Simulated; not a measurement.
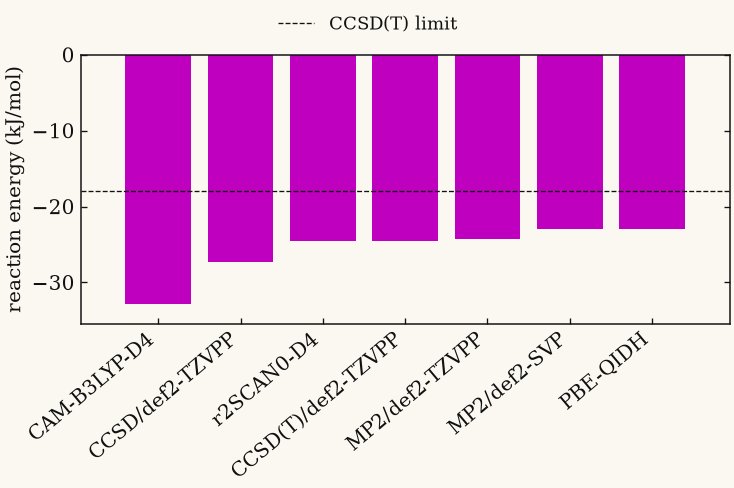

Electronic reaction energy of CH₇ClSiSn (ClC[SiH2][SnH3]) + NH₃ (N) → CH₆ClNSi (N[SiH2]CCl) + SnH₄ ([SnH4]) (SMILES in brackets) at several levels (functionals in def2-TZVPP unless a basis is named), isolated molecules at PBE0-D4 triple-zeta geometries, minima by their frequencies, no zero-point or thermal terms. The line is frozen-core CCSD(T) at the basis limit (MP2 extrapolated from triple and quadruple zeta, plus CCSD(T) less MP2 in a smaller set). PBE-QIDH holds a correlation term that converges slowly with the basis, so part of the distance to the limit is basis error. No dispersion term is added to PBE-QIDH. The distance of CCSD/def2-TZVPP, CCSD(T)/def2-TZVPP, MP2/def2-TZVPP and MP2/def2-SVP to the limit includes basis error. Core potentials past Kr. The limit lies 6.6 kJ/mol from CCSD(T)/def2-TZVPP, so the line itself is uncertain by a part of that.

### What do zero-point energy and temperature add?

Zero-point change −7.2 kJ/mol; at 298.15 K and 1 bar the CCSD(T) limit plus thermal terms gives an enthalpy of reaction of −27.9 and a free energy of −23.2 kJ/mol (harmonic PBE0-D4 modes, ideal gas).

### Give the values.

```csv
level,kJ/mol,less CCSD(T) limit
CAM-B3LYP-D4,−32.9,−14.9
CCSD/def2-TZVPP,−27.3,−9.4
r2SCAN0-D4,−24.6,−6.6
CCSD(T)/def2-TZVPP,−24.5,−6.6
MP2/def2-TZVPP,−24.3,−6.3
MP2/def2-SVP,−23.0,−5.0
PBE-QIDH,−22.9,−5.0
CCSD(T) limit,−18.0,0.0
```

Caveats: outer-core shells are correlated without core-valence functions, which makes the correlated values less sure; spin-orbit coupling is left out, and with Sn it can shift these values; one conformer of each flexible molecule.
